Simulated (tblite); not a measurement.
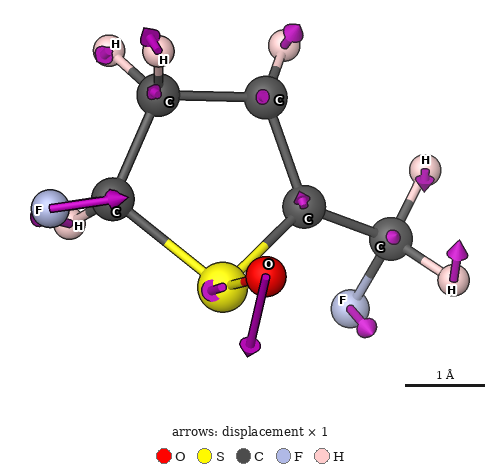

A relaxation of C$_{5}$H$_{6}$F$_{2}$OS (charge +1, multiplicity 2). The starting structure is drawn; purple arrows show the displacements, at their true length. The two geometries are superimposed by the best rigid fit.

The picture is a ball-and-stick view, seen at a tilt.

Theory: GFN2-xTB geometry optimisation, gas phase (tblite 0.8.0). 

Question: Atoms of which element are displaced furthest, and by how much?

Answer: Oxygen: up to 1.53 Å, against 1.08 Å for fluorine.

Question: What did the optimiser do to the structure, and how much energy did it gain?

Answer: After 124 geometry steps the energy has fallen by 168.0 kJ/mol. The atom that moves furthest after the best rigid fit is the O atom (1.53 Å). Largest moves by element: O 1.53 Å, F 1.08 Å, H 1.01 Å, S 0.73 Å, C 0.26 Å. Near-neighbour distances that change, for instance: C–C 1.494 → 1.323 Å, C–S 1.799 → 1.948 Å, O–S 1.545 → 1.424 Å, C–C 1.457 → 1.504 Å. Bond angles that change, for instance: S–C–C 128.6° → 111.8°, C–C–H 112.9° → 123.9°, C–C–C 126.1° → 136.4°. Among other motions, torsion angles change about C–C by about 35°. The run took 1.4 s on 1 thread of Arm Neoverse N1 (shared host).
